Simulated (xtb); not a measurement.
**[C2H2AgN2O2]2− (trans-[Ag(CN)2(OH)2]2-) at GFN2-xTB**

Aim: a structure relaxation of [C2H2AgN2O2]2− (trans-[Ag(CN)2(OH)2]2-). 

The results are computed with xtb 6.7.1.

1 further run of the same task is left out (set aside as unsound or not needed).

### 1 The system as given

[C2H2AgN2O2]2−: 9 atoms, total charge -2, spin state doublet. SMILES: `N#[C][Ag-2]([OH])([OH])[C]#N`. All atoms were displaced at random from a relaxed shape. The run starts from this shape.

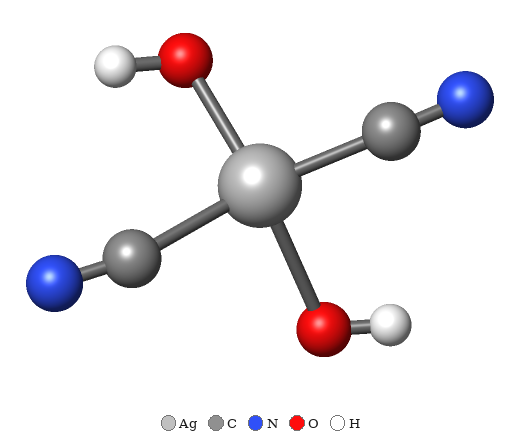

Viewed from a chosen angle; silver light grey, carbon grey, nitrogen blue, oxygen red, hydrogen white.

### 2 A structure relaxation at GFN2-xTB

xcontrol reads:

```
$chrg -2
$spin 1
$opt
   engine=rf
$end
```

start.xyz reads:

```xyz
9

Ag     0.077080     0.107320     0.102210
C      1.819860    -0.302580     1.155890
N      2.923030    -0.670220     1.247920
O      0.667600     1.826180    -1.211920
H     -0.155480     2.430650    -1.297060
C     -2.056810     0.630580     0.234710
N     -3.116530     1.085040     0.070180
O     -0.413440    -2.237170    -0.370630
H      0.308610    -2.762950    -0.079820
```

The run is started by

```console
$ xtb start.xyz --input xcontrol --gfn2 --opt normal | tee out.txt
```

What it wrote:

```text
* xtb version 6.7.1
[...]
          :  # basis functions                  36          :
[...]
          :  # electrons                        45          :
[...]
          :  Hamiltonian                  GFN2-xTB          :
[...]
          :  net charge                         -2          :
          :  unpaired electrons                  1          :
[...]
   *** convergence criteria satisfied after 15 iterations ***
[...]
   *** GEOMETRY OPTIMIZATION CONVERGED AFTER 24 ITERATIONS ***
[...]
   *** convergence criteria satisfied after 3 iterations ***
[...]
         ::                     SUMMARY                     ::
         :::::::::::::::::::::::::::::::::::::::::::::::::::::
         :: total energy             -23.361186750701 Eh    ::
         :: gradient norm              0.000852670443 Eh/a0 ::
         :: HOMO-LUMO gap              2.935859155989 eV    ::
         ::.................................................::
         :: SCC energy               -23.578423553135 Eh    ::
         :: -> isotropic ES            0.479669270514 Eh    ::
         :: -> anisotropic ES         -0.005031603845 Eh    ::
         :: -> anisotropic XC          0.015140171340 Eh    ::
         :: -> dispersion             -0.007049388569 Eh    ::
         :: repulsion energy           0.217236802434 Eh    ::
         :: add. restraining           0.000000000000 Eh    ::
         :: total charge              -2.000000000000 e     ::
         :::::::::::::::::::::::::::::::::::::::::::::::::::::
[...]
        23        1.0000           -0.0062162              -0.1692 (HOMO)
        24                          0.1016746               2.7667 (LUMO)
[...]
     #   Z          covCN         q      C6AA      α(0)
     1  47 Ag       2.682    -0.018   261.312    33.430
     2   6 C        1.717    -0.007    31.556     9.093
     3   7 N        0.911    -0.406    30.524     7.991
     4   8 O        1.340    -0.746    29.437     7.299
     5   1 H        0.806     0.168     1.300     1.791
     6   6 C        1.717    -0.007    31.555     9.092
     7   7 N        0.911    -0.406    30.526     7.991
     8   8 O        1.340    -0.746    29.430     7.299
     9   1 H        0.805     0.167     1.302     1.792
[...]
molecular dipole:
                 x           y           z       tot (Debye)
 q only:       -0.036       0.078       0.459
   full:       -0.011      -0.156      -0.279       0.813
molecular quadrupole (traceless):
[...]
          | TOTAL ENERGY              -23.361186750701 Eh   |
          | GRADIENT NORM               0.000852670443 Eh/α |
          | HOMO-LUMO GAP               2.935859155989 eV   |
           -------------------------------------------------
[...]
```

Standard error:

```text
normal termination of xtb
```

Wall time 0.19 s (1 thread of Intel Xeon at 2.70GHz, shared host).

Step by step:

```csv
step,energy from the first frame kept (eV)
0,0.0000
1,-0.1770
2,-0.1897
3,-0.2367
4,-0.2442
5,-0.2517
6,-0.2558
7,-0.2546
8,-0.2607
9,-0.2607
10,-0.2648
11,-0.2662
12,-0.2686
13,-0.2710
14,-0.2731
15,-0.2747
16,-0.2751
17,-0.2754
18,-0.2756
19,-0.2743
20,-0.2760
21,-0.2763
22,-0.2764
23,-0.2765
```

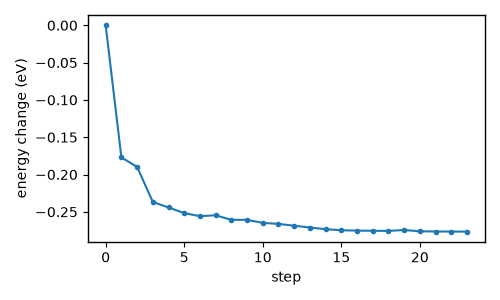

Energy along the run.

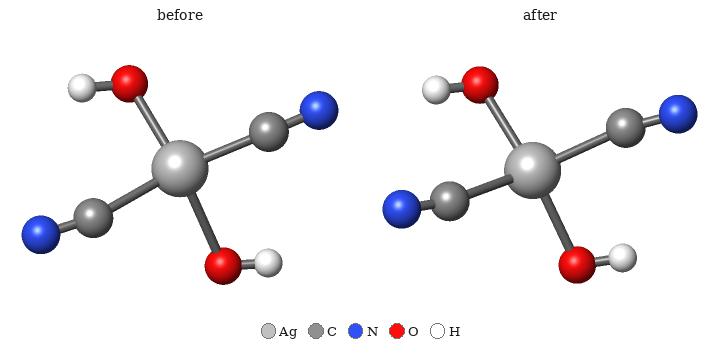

Before and after, at one scale.

After the run. Bond lengths: Ag1–C2 2.222 Å, C2–N3 1.164 Å, Ag1–O4 2.263 Å, Ag1–C6 2.222 Å, C6–N7 1.164 Å, Ag1–O8 2.262 Å, O4–H5 0.959 Å, O8–H9 0.959 Å. Angles: Ag1–C2–N3 170.1°, C2–Ag1–O4 102.1°, C2–Ag1–C6 130.6°, C2–Ag1–O8 93.3°, O4–Ag1–C6 93.2°, O4–Ag1–O8 142.5°, C6–Ag1–O8 102.3°, Ag1–C6–N7 169.8°, Ag1–O4–H5 105.5°, Ag1–O8–H9 105.5°.

### 3 Outcome

Level: GFN2-xTB.

| quantity | value |
| --- | --- |
| total energy at the end | -23.36119 Eh |
| HOMO energy (partly filled) | -0.17 eV |
| LUMO energy | 2.77 eV |
| dispersion energy | -18.51 kJ/mol |
| mean polarisability (D4 model) | 85.8 bohr³ |

**Reading.** At the final geometry: Bond lengths: Ag1–C2 2.222 Å, C2–N3 1.164 Å, Ag1–O4 2.263 Å, Ag1–C6 2.222 Å, C6–N7 1.164 Å, Ag1–O8 2.262 Å, O4–H5 0.959 Å, O8–H9 0.959 Å. Angles: Ag1–C2–N3 170.1°, C2–Ag1–O4 102.1°, C2–Ag1–C6 130.6°, C2–Ag1–O8 93.3°, O4–Ag1–C6 93.2°, O4–Ag1–O8 142.5°, C6–Ag1–O8 102.3°, Ag1–C6–N7 169.8°, Ag1–O4–H5 105.5°, Ag1–O8–H9 105.5°. The optimisation took 24 steps and changed the energy by -0.277 eV.
